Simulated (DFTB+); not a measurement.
# ZnN2H4 (SMILES [NH2][Zn][NH2]): DFTB2

Aim: the energy change on altering one bond length of ZnN2H4 at DFTB2, from 2 runs. 

Program for the calculation: DFTB+ 25.1.

10 further runs of the same task are left out: 10 set aside as unsound or not needed.

## 1. Starting point

ZnN2H4: 7 atoms, total charge 0, spin state singlet. As SMILES, `[NH2][Zn][NH2]`. The coordinates come from a PBE0-D4/def2-TZVP relaxation.

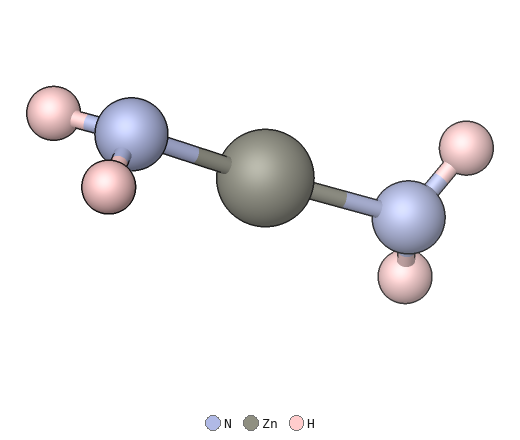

The structure, seen from a chosen angle (nitrogen light blue, zinc grey, hydrogen pink).

## 2. Energy and forces at DFTB2

mol.gen

```
7 C
N Zn H
   1  1     -1.437000     -0.173500     -1.094500
   2  2      0.028100     -0.008500     -0.042300
   3  1      1.594300      0.125900      0.857500
   4  3     -2.312300     -0.407600     -0.649200
   5  3     -1.611800      0.549600     -1.777200
   6  3      2.146900     -0.711500      0.971000
   7  3      1.591800      0.625600      1.734700
```

dftb_in.hsd

```
# DFTB2 energy and gradient
Geometry = GenFormat {
  <<< "mol.gen"
}
Hamiltonian = DFTB {
  SCC = Yes
  SlaterKosterFiles = Type2FileNames {
    Prefix = "slakos/"
    Separator = ""
    Suffix = ".spl"
    LowerCaseTypeName = Yes
  }
  MaxAngularMomentum = {
    N = "p"
    Zn = "d"
    H = "s"
  }
  SCCTolerance = 1e-08
  MaxSCCIterations = 300
  Filling = Fermi {
    Temperature [Kelvin] = 300
  }
  SpinPolarisation = Colinear {
    UnpairedElectrons = 0
  }
  SpinConstants = {
    ShellResolvedSpin = No
    N = -0.026
    Zn = -0.017
    H = -0.072
  }
}
Analysis = {
  PrintForces = Yes
}
Options = {
  WriteResultsTag = Yes
}
InputVersion = 25.1
```

Started as:

```
$ dftb+ > run.log
```

The program printed:

```text
|  DFTB+ development version (commit: a23bfb2)

Reading input file 'dftb_in.hsd'
Parser version: 14

--------------------------------------------------------------------------------
Reading SK-files:
./slakos/nn.spl
./slakos/nzn.spl
./slakos/nh.spl
./slakos/znzn.spl
./slakos/znh.spl
./slakos/hh.spl
Done.

Processed input in HSD format written to 'dftb_pin.hsd'

[... 45 lines left out ...]
***  Geometry step: 0

 iSCC Total electronic   Diff electronic      SCC error
    1   -0.10898247E+02    0.00000000E+00    0.62313792E+00
    2   -0.10907598E+02   -0.10898247E+02    0.20040649E+00
    3   -0.10915485E+02   -0.93511257E-02    0.12738469E+00
[... 8 lines of this table left out ...]
   12   -0.10920327E+02   -0.11368684E-12    0.23378079E-08

Total Energy:                      -10.6170800124 H         -288.9054 eV
Extrapolated to 0K:                -10.6170800124 H         -288.9054 eV
Total Mermin free energy:          -10.6170800124 H         -288.9054 eV
Force related energy:              -10.6170800124 H         -288.9054 eV

--------------------------------------------------------------------------------
--------------------------------------------------------------------------------
SCC                                    +       0.01 ( 82.6%)       0.01 ( 84.6%)
--------------------------------------------------------------------------------
Missing                                +       0.00 ( 17.4%)       0.00 ( 15.4%)
Total                                  =       0.01 (100.0%)       0.01 (100.0%)
--------------------------------------------------------------------------------
```

detailed.out:

```text
Fermi distribution function

Calculation with static geometry

********************************************************************************
 iSCC Total electronic   Diff electronic      SCC error
   12   -0.10920327E+02   -0.11368684E-12    0.23378079E-08
********************************************************************************

 Total charge:     0.00000000

 Atomic gross charges (e)
 Atom           Charge
    1      -0.48924576
    2       0.34929604
    3      -0.48923891
    4       0.15636303
    5       0.15822809
    6       0.15822810
    7       0.15636940

Nr. of electrons (up):     13.00000000
Atom populations (up)
 Atom       Population
    1       2.74462288
    2       5.82535198
    3       2.74461945
    4       0.42181849
    5       0.42088595
    6       0.42088595
    7       0.42181530

[... 89 lines left out ...]
Band energy:                        -4.9613758893 H         -135.0059 eV
[... 7 lines left out ...]
Band energy:                        -4.9613758893 H         -135.0059 eV
[... 8 lines left out ...]
Total Electronic energy:           -10.9203272227 H         -297.1572 eV
Repulsive energy:                    0.3032472103 H            8.2518 eV
Total energy:                      -10.6170800124 H         -288.9054 eV
[... 1 line left out ...]
Total Mermin free energy:          -10.6170800124 H         -288.9054 eV
Force related energy:              -10.6170800124 H         -288.9054 eV
[... 1 line left out ...]
Non-constrained calculation

SCC converged

Total Forces
    1      0.019759902672      0.003952913444      0.014126862123
    2      0.000971540733     -0.000298453218     -0.001498771800
    3     -0.021364847583     -0.003471827919     -0.011703650913
    4     -0.009574039920     -0.006879385805      0.003831224240
    5     -0.000659823668      0.005847997280     -0.011118479474
    6      0.009187307099     -0.008432848664     -0.001718730512
    7      0.001679960665      0.009281604883      0.008081546336

Maximal derivative component:        0.213648E-01 au

Dipole moment:   -0.17973895    0.05441266    0.27091402 au
Dipole moment:   -0.45685088    0.13830320    0.68859482 Debye
```

Wall time 0.06 s (1 thread of AMD EPYC 9B45 (Zen 5), shared host).

## 3. The distorted shape

mol.xyz

```xyz
7

N     -1.435750    -0.423339    -1.533082
Zn     0.029350    -0.258339    -0.480882
N      1.595550    -0.123939     0.418918
H     -2.311050    -0.657439    -1.087782
H     -1.610550     0.299761    -2.215782
H      2.148150    -0.961339     0.532418
H      1.591800     0.625600     1.734700
```

Changes to dftb_in.hsd since step 2:

```diff
@@ -1,5 +1,5 @@
-# DFTB2 energy and gradient
-Geometry = GenFormat {
-  <<< "mol.gen"
+Geometry = xyzFormat {
+  <<< "mol.xyz"
 }
+
 Hamiltonian = DFTB {
@@ -32,2 +32,3 @@
 }
+
 Analysis = {
@@ -35,2 +36,3 @@
 }
+
 Options = {
@@ -38,2 +40,3 @@
 }
+
 InputVersion = 25.1
```

Started as:

```
$ dftb+ > run.log
```

The program printed:

```text
|  DFTB+ development version (commit: a23bfb2)

Reading input file 'dftb_in.hsd'
Parser version: 14

--------------------------------------------------------------------------------
Reading SK-files:
./slakos/nn.spl
./slakos/nzn.spl
./slakos/nh.spl
./slakos/znzn.spl
./slakos/znh.spl
./slakos/hh.spl
Done.

Processed input in HSD format written to 'dftb_pin.hsd'

[... 43 lines left out ...]
--------------------------------------------------------------------------------

***  Geometry step: 0

 iSCC Total electronic   Diff electronic      SCC error
    1   -0.10763692E+02    0.00000000E+00    0.62254087E+00
    2   -0.10752019E+02   -0.10763692E+02    0.38553791E+00
    3   -0.10783556E+02    0.11672798E-01    0.19783232E+00
[... 9 lines of this table left out ...]
   13   -0.10795472E+02   -0.34106051E-12    0.20072636E-08

Total Energy:                      -10.5360782058 H         -286.7013 eV
Extrapolated to 0K:                -10.5360782058 H         -286.7013 eV
Total Mermin free energy:          -10.5360782058 H         -286.7013 eV
Force related energy:              -10.5360782058 H         -286.7013 eV

--------------------------------------------------------------------------------
--------------------------------------------------------------------------------
--------------------------------------------------------------------------------
Missing                                +       0.01 (100.0%)       0.01 (100.0%)
Total                                  =       0.01 (100.0%)       0.01 (100.0%)
--------------------------------------------------------------------------------
```

detailed.out:

```text
Fermi distribution function

Calculation with static geometry

********************************************************************************
 iSCC Total electronic   Diff electronic      SCC error
   13   -0.10795472E+02   -0.34106051E-12    0.20072636E-08
********************************************************************************

 Total charge:     0.00000000

 Atomic gross charges (e)
 Atom           Charge
    1      -0.48945591
    2       0.36293783
    3      -0.42790510
    4       0.15801558
    5       0.15922636
    6       0.17167484
    7       0.06550640

Nr. of electrons (up):     13.00000000
Atom populations (up)
 Atom       Population
    1       2.74472795
    2       5.81853108
    3       2.71395255
    4       0.42099221
    5       0.42038682
    6       0.41416258
    7       0.46724680

[... 89 lines left out ...]
Band energy:                        -4.9244727018 H         -134.0017 eV
[... 7 lines left out ...]
Band energy:                        -4.9244727018 H         -134.0017 eV
[... 8 lines left out ...]
Total Electronic energy:           -10.7954724079 H         -293.7598 eV
Repulsive energy:                    0.2593942021 H            7.0585 eV
Total energy:                      -10.5360782058 H         -286.7013 eV
[... 1 line left out ...]
Total Mermin free energy:          -10.5360782058 H         -286.7013 eV
Force related energy:              -10.5360782058 H         -286.7013 eV
[... 1 line left out ...]
Non-constrained calculation

SCC converged

Total Forces
    1      0.019838952107      0.004531492674      0.013782528512
    2      0.001098741901      0.001079587169      0.003604223153
    3     -0.024348545764      0.057126825691      0.066336530221
    4     -0.009463741767     -0.007197241250      0.003856504217
    5     -0.000630462457      0.005820047814     -0.011198034725
    6      0.012669406147     -0.009973413390      0.009067328837
    7      0.000835649833     -0.051387298708     -0.085449080215

Maximal derivative component:        0.854491E-01 au

Dipole moment:   -0.22284210   -0.02595304    0.14537272 au
Dipole moment:   -0.56640817   -0.06596605    0.36950062 Debye
```

Wall time 0.06 s (1 thread of AMD EPYC 9B45 (Zen 5), shared host).

## 4. Results

Level: DFTB2.

| quantity | value |
| --- | --- |
| first shape: total energy | -10.61708 Eh |
| first shape: dipole moment | 0.84 D |
| first shape: HOMO energy | -5.57 eV |
| first shape: LUMO energy | 0.19 eV |
| first shape: HOMO–LUMO gap | 5.77 eV |
| first shape: largest force on an atom | 1.265 eV/Å |
| distorted shape: total energy | -10.53608 Eh |
| distorted shape: dipole moment | 0.68 D |
| distorted shape: HOMO energy | -5.61 eV |
| distorted shape: LUMO energy | -1.25 eV |
| distorted shape: HOMO–LUMO gap | 4.36 eV |
| distorted shape: largest force on an atom | 5.128 eV/Å |
| energy change with the N3–H7 bond stretched from 1.010 to 1.514 Å | 2.204 eV |

With the N3–H7 bond stretched from 1.010 to 1.514 Å the energy rises by 2.20 eV (51 kcal/mol). The first shape isn't relaxed at this level, so the change isn't measured from a minimum. The largest force (first shape) is 1.27 eV/Å: the shape isn't a stationary point for this species at this level. The dipole (first shape) comes from point charges on the atoms alone, without atomic dipoles, so it is partial. The dipole (distorted shape) comes from point charges on the atoms alone, without atomic dipoles, so it is partial.
